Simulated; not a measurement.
# H4O3Si···HF: what the fields show

```yaml
atoms:
  - { symbol: Si, position_ang: [-0.1099, -0.8897, -0.0404] }
  - { symbol: F, position_ang: [1.2747, 2.0291, 0.3899] }
  - { symbol: O, position_ang: [-1.7557, -1.1392, 0.2905] }
  - { symbol: O, position_ang: [0.0745, 0.4904, -1.1149] }
  - { symbol: O, position_ang: [0.8141, -0.4035, 1.2837] }
  - { symbol: H, position_ang: [0.8189, 1.6032, -0.3899] }
  - { symbol: H, position_ang: [0.3488, -2.1317, -0.7005] }
  - { symbol: H, position_ang: [-2.2814, -0.6567, 0.9470] }
  - { symbol: H, position_ang: [-0.3551, 0.5796, -1.9789] }
  - { symbol: H, position_ang: [1.1707, 0.5187, 1.3135] }
```

Computed with RKS B3LYP-D4/6-31G.

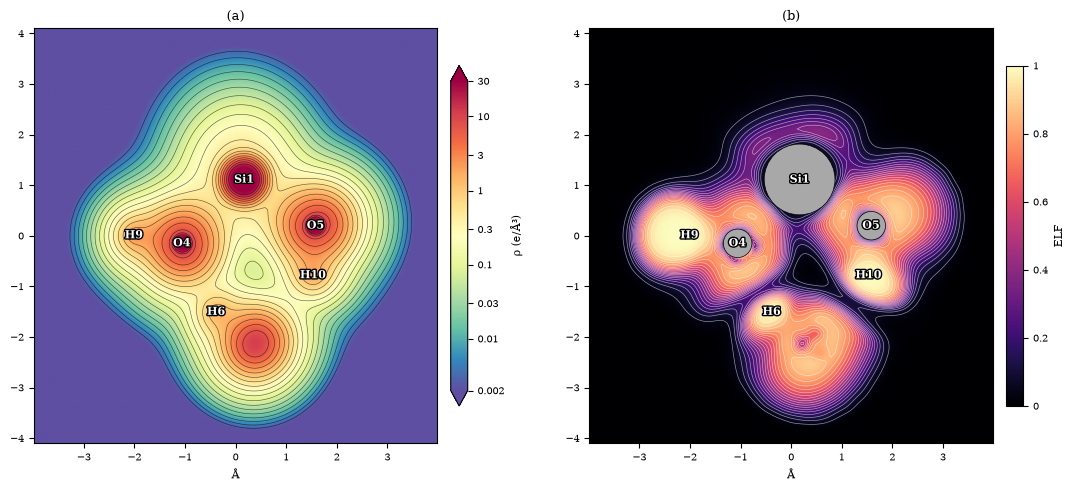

Figure 1. (a) total electron density; (b) electron localisation function on the plane of atoms O4, Si1 and O5. Grey discs cover the atomic cores in the ELF map.

Question: What do the fields say about this system?

Answer: The section cuts through Si, O and H sites.
O4···H6 (1.52 Å): the density falls to about 0.48 e/Å³ on the way; the ELF dips to about 0.25 between them; a closed-shell contact with the geometry of a hydrogen bond.
Si–O (1.69 Å): ρ at the midpoint is about 0.91 e/Å³; the ELF peaks at about 0.85 between the atoms: a polar covalent bond.
O–H (0.97 Å): ρ at the midpoint is about 3.4 e/Å³; the ELF climbs to about 1 towards the hydrogen, as it does in any bond to H (an ordinary covalent bond to hydrogen).
Si–O (1.76 Å): ρ is about 0.77 e/Å³ halfway; the ELF peaks at about 0.85 between the atoms, as expected for a polar covalent bond.
The ELF also peaks beside F2 and O5, away from the bonds: lone-pair regions.

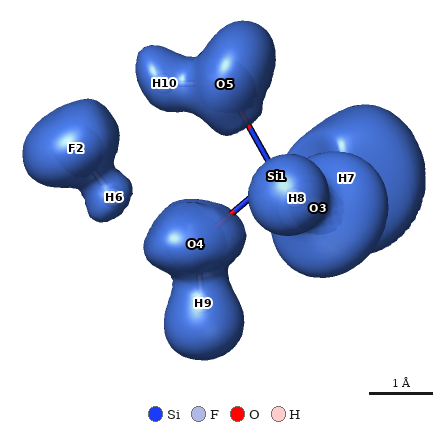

Figure 2. Isosurface of the ELF at 0.75 (blue), seen at a tilt. Core shells and regions of very low density are left out.

Question: Describe the localisation domains.

Answer: The ELF exceeds this value in one region around a hydrogen nucleus, one joined region spread over several atoms (F, H), in which their bonds and any lone pairs are merged and three joined regions spread over several atoms (H, O), in which their bonds and any lone pairs are merged.

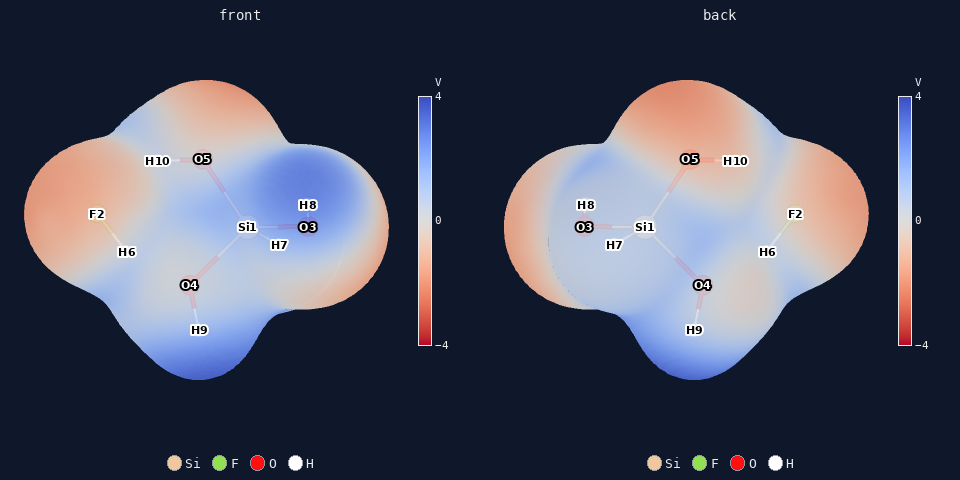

Figure 3. The molecular electrostatic potential painted on the density surface at 0.002 e/bohr³, seen from the front and from behind; red is negative and blue positive.

Question: Where is the surface potential most negative and most positive?

Answer: The most negative region (about −2.0 V) lies over O5, the most positive (about +3.4 V) over H9. O5 is a likely acceptor of a hydrogen bond.

Run time: the B3LYP-D4/6-31G relaxation behind this (10 atoms in its input) took 3.9 min (wall time) on one thread (processor not recorded). Command: `dft run input.yaml --threads 1 --pin off --max-ram 2048MiB --backend cpu --events-out ev --progress --plain --runs-dir out`. The program was a development build.
